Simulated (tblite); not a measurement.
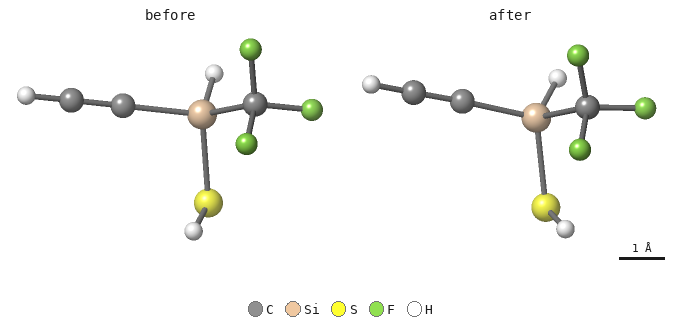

The structure of C₃H₃F₃SSi before (left) and after (right) a relaxation, at one scale.

Style: ball-and-stick. Shown at a tilt.

The calculation used GFN2-xTB geometry optimisation, gas phase (tblite). 

> Summarise the run.

Over 82 geometry steps the energy falls by 0.302 eV. The atom that moves furthest after the best rigid fit is an H atom (0.72 Å). By element the largest moves are H 0.72 Å, F 0.32 Å, Si 0.26 Å, C 0.20 Å, S 0.12 Å. Some distances before and after: C–Si 1.839 → 1.951 Å, S–Si 2.184 → 2.141 Å, H–Si 1.491 → 1.451 Å, C–Si 1.868 → 1.842 Å. Among the angles between lasting bonds that change: C–Si–C 114.9° → 103.3°, C–Si–H 107.9° → 115.9°, C–Si–S 105.2° → 112.9°. Groups turn about S–Si by about 40°. The run took 0.91 s on 1 thread of Arm Neoverse N1, with other jobs on the host.
